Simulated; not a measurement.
CsH: single-point calculation

- system: CsH (F-43m, 2 atoms in the cell)
- method: DFT, PBE, plane waves, PAW, no spin polarisation

The structure was built on a prototype by a generator. The geometry comes from this level: r2SCAN (a point of a series of volumes). It belongs to a series of runs on one base structure; here: volume +4%. Figures and captions count atoms from 1; the log counts them from 0 in places.

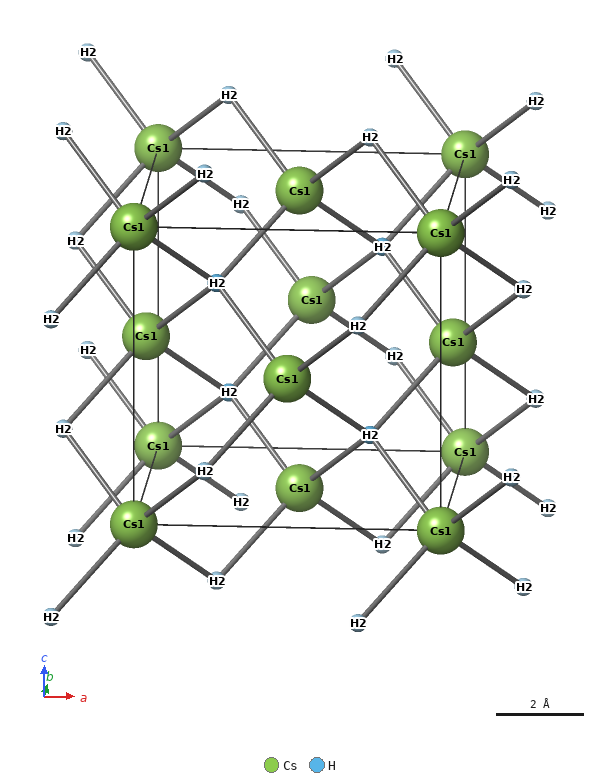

The structure as given in the input (ball-and-stick view of the cell 4 times as large as that of the calculation, set on its symmetry axes, seen at an oblique angle; neighbours outside the cell are drawn fainter; atoms are numbered from 1 in the order of the input).

## Input file
```yaml
crystal:
  lattice:
    - [0.0, 3.5411690779, 3.5411690779]
    - [3.5411690779, 0.0, 3.5411690779]
    - [3.5411690779, 3.5411690779, 0.0]
  atoms:
    - { symbol: Cs, position: [0.0, 0.0, 0.0] }
    - { symbol: H, position: [0.25, 0.25, 0.25] }
kpoints:
  mp_grid: { grid: [2, 2, 2] }
hamiltonian:
  xc: pbe
scf:
  occupations: { method: fermi_dirac, width: 0.02 }
  n_extra_bands: 4
output:
  forces: true
  stress: true
  eigenvalues: true
basis:
  ecutwfc: 260
```

Hardware: 2 threads of Arm Neoverse V2, 24 GiB of memory available, shared host.

Launched with:
```bash
dft run input.yaml --threads 2 --pin off --max-ram 2764MiB --backend cpu --events-out ev --progress --plain --runs-dir out
```

## Output
```
Warning: basis.ecutwfc = 260 eV is below the records' recommended 420 eV, and the density's cutoff is lower with it unless basis.ecutrho_ratio is high enough to keep the records' density cutoff: compare with a run at a higher cutoff
scf.n_extra_bands = 4 over 5 filled bands (N_el = 10.0): the run solves 9 bands
Engine: dft, aarch64-unknown-linux-gnu
Pseudopotentials: kind: paw
Pseudopotential: Cs, paw, valence charge 9, recommended cutoff 420 eV (normal), Cs.paw
Pseudopotential: H, paw, valence charge 1, recommended cutoff 420 eV (normal), H.paw
Functional definition: PBE
  parameter kappa = 0.804
  parameter beta = 0.06672455060314922
  exchange = pbe_x(kappa = kappa, mu = beta*pi^2/3)
  correlation = pbe_c(beta = beta)
Crystal: 2 atoms, lattice volume = 88.812 Å³
Basis set: ecut = 260 eV, 869 PW (Γ), exchange–correlation on 54×54×54 points (8 copies of the dense FFT grid, shifted against one another)
Bands: 9, of which v1, the nominal top of the filled ones, is band 5 counted from 1 (4 counted from 0)
Symmetry: 24 space group operations
Space group: F-43m (ITA 216), of the structure as read, at distance tolerance 4.5e-5 Å
k-points: 3 of 8
Non-local potential: Cs, projectors of the file, l = 0: 3, l = 1: 2, l = 2: 2, l = 3: 2
Non-local potential: H, projectors of the file, l = 0: 2, l = 1: 1
PAW form: soft (Blöchl's): semilocal exchange-correlation on the pseudo side does not see the compensation charge
PAW one-centre angular grid: Cs, 194 points (default); XC on 64 Gauss nodes
PAW one-centre angular grid: H, 110 points (default); XC on 64 Gauss nodes
Initial density: superposition of atomic densities (neutral atoms: chi_scale 0, normalization atom), corrected by the library's trained network
Initial wavefunctions: pseudopotential atomic-orbital guess
Functional: x = pbe(κ = 0.804, μ = 0.2195149727645171), c = pbe(β = 0.06672455060314922)
SCF iter   1: F=—  HF=-5686.841099 eV  |F-HF|=—  |Δ(HF+E_count)|=         —  Δρ=2.31e-3  dr2=1.73e-3  ethr=1.77e-3  ⟨swp⟩=6.0  Hψ=218  notcnv=0
preconditioner: auto → none  [insulator: Δε(μ)=2.907 eV  Ē_g=11.183 eV  σ=0.020 eV  W_gap=1.00  n_scr=14 (ndim 8)  ℏωp=11.1 eV  f_vac=0.170  D(μ)=0.00/eV (n_scr^D=0)  ε∞_Penn≈2.0]
SCF iter   2: F=—  HF=-5686.844246 eV  |F-HF|=—  |Δ(HF+E_count)|=   3.15e-3  Δρ=1.19e-3  dr2=5.43e-4  ethr=1.73e-5  ⟨swp⟩=2.3  Hψ=69  notcnv=0
SCF iter   3: F=—  HF=-5686.845539 eV  |F-HF|=—  |Δ(HF+E_count)|=   1.29e-3  Δρ=2.22e-4  dr2=6.38e-5  ethr=5.43e-6  ⟨swp⟩=3.0  Hψ=53  notcnv=0
SCF iter   4: F=—  HF=-5686.845524 eV  |F-HF|=—  |Δ(HF+E_count)|=   1.57e-5  Δρ=4.85e-5  dr2=2.66e-6  ethr=6.38e-7  ⟨swp⟩=2.0  Hψ=30  notcnv=0
SCF iter   5: F=—  HF=-5686.845525 eV  |F-HF|=—  |Δ(HF+E_count)|=   1.48e-6  Δρ=1.34e-5  dr2=2.58e-7  ethr=2.66e-8  ⟨swp⟩=2.7  Hψ=42  notcnv=0
SCF iter   6: F=-5686.845525 eV  HF=-5686.845525 eV  |F-HF|=5.91e-8  |Δ(HF+E_count)|=   3.69e-8  Δρ=8.32e-6  dr2=9.39e-8  ethr=1.00e-9  ⟨swp⟩=5.7  Hψ=133  notcnv=0
SCF 1 converged in 6 iterations: F = -5686.845525 eV  dr2 = 9.39e-8
  greatest PAW one-centre occupation: 0.927 electrons in one spin orbital (limit 2), on the Cs atom at site 0 (counted from 0), in its partial waves of l = 0
```

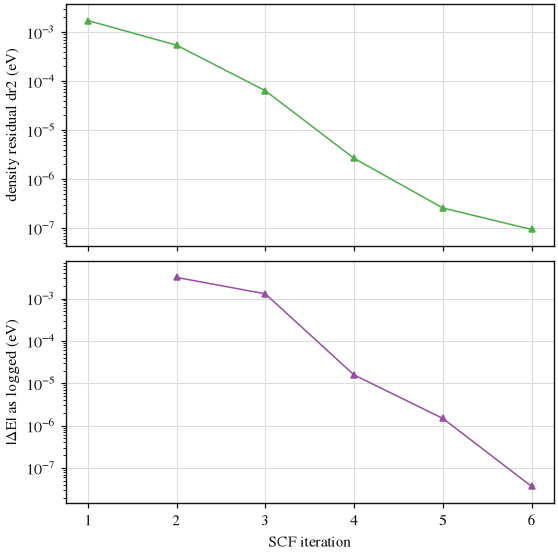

Convergence of the self-consistent field: density residual dr2 and size of the energy change against the SCF iteration. The residual falls at every step.

```
SCF converged after 6 iterations
Free energy (F): -5686.845525 eV
Harris-Foulkes:  -5686.845525 eV  (|F-HF|=5.91e-8)
Internal energy: -5686.845525 eV  (E = F + TS)
E sigma→0 (E₀):  -5686.845525 eV
Fermi energy:    2.636726 eV
--- Per-component energies (eV) ---
  E_band       = -78.827321
  E_kinetic    = 154.455512
  E_local      = -345.535886  (includes V_loc(G=0)·N_el)
  E_nonlocal   = 31.306363
  E_hartree    = 119.886778
  E_xc         = -183.001944
  E_vxc        = -137.633941  (∫ρ·V_xc dr)
  E_paw        = -5067.087546  (= ΣΔE_a)
  E_vpaw       = -21.194006  (= ΣTr[D̂ρ^β])
  E_aug_tail   = 0.000735  (compensation charges beyond the density's cutoff)
  E_ewald      = -396.869538
  E_smearing   = -0.000000  (= −TS)
  E_closure    = -0.000000  (closes the sum)
  Σ components = -5686.845525   (vs F -5686.845525, Δ=0.00e0)
--- Forces (eV/Å), atoms counted from 1 ---
  atom   1  Cs    -0.00000000     0.00000000    -0.00000000
  atom   2  H     -0.00000000     0.00000000     0.00000000
  max |Σ_I F_I| component: 7.52e-17 eV/Å
--- Stress (GPa, compression-positive) ---
       -0.781958       0.000000      -0.000000
       -0.000000      -0.781958       0.000000
       -0.000000       0.000000      -0.781958
  P = ⅓ Tr σ = -0.7820 GPa (-7.820 kbar)
--- Band table (eV) ---
  k-point 0: bands = ["-19.9680", "-6.6490", "-6.6490", "-6.6490", "0.1707", "5.2834", "6.2491", "6.2491", "6.2491"]
  k-point 1: bands = ["-19.9466", "-6.9952", "-6.6905", "-6.6905", "0.9086", "4.7650", "6.1974", "6.1974", "7.4488"]
  k-point 2: bands = ["-19.9396", "-6.9870", "-6.7622", "-6.7622", "1.1484", "4.1251", "5.4600", "8.5838", "8.5838"]
```

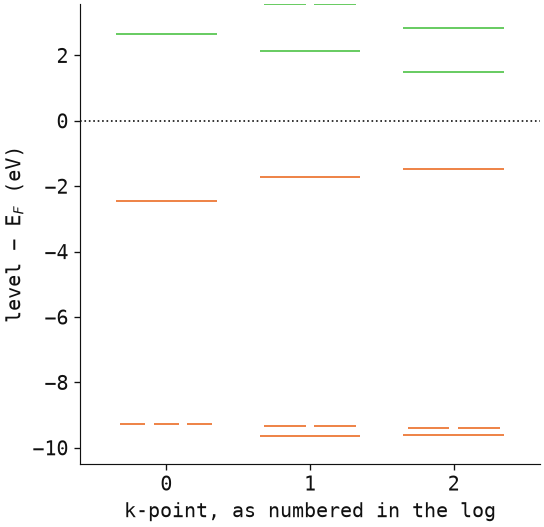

Kohn–Sham levels near the Fermi level (dotted) at the few k-points that the log prints; levels within 0.02 eV of each other stand side by side. Among these points the highest filled and lowest empty levels are 2.98 eV apart, which is the gap on the mesh.

## Results in brief

- outcome: converged
- space group (tolerance 0.01 Å): F-43m (216)
- electrons treated: 10
- free energy: −5686.8455 eV
- Fermi energy: 2.637 eV
- gap on the k-point mesh: 2.98 eV
- pressure: −0.78 GPa
- largest force (length of the vector): under 0.001 eV/Å
- peak memory: 0.25 GiB

## Remarks

The program warns: the cutoff is below the recommended one. The k-point mesh is coarse for a cell of this size, so the results may not be converged.

Time and hardware: the PBE single point behind this (2 atoms in its input) needed 0.26 s of wall time on 2 threads of Arm Neoverse V2. The machine was shared, and the program was a development build.
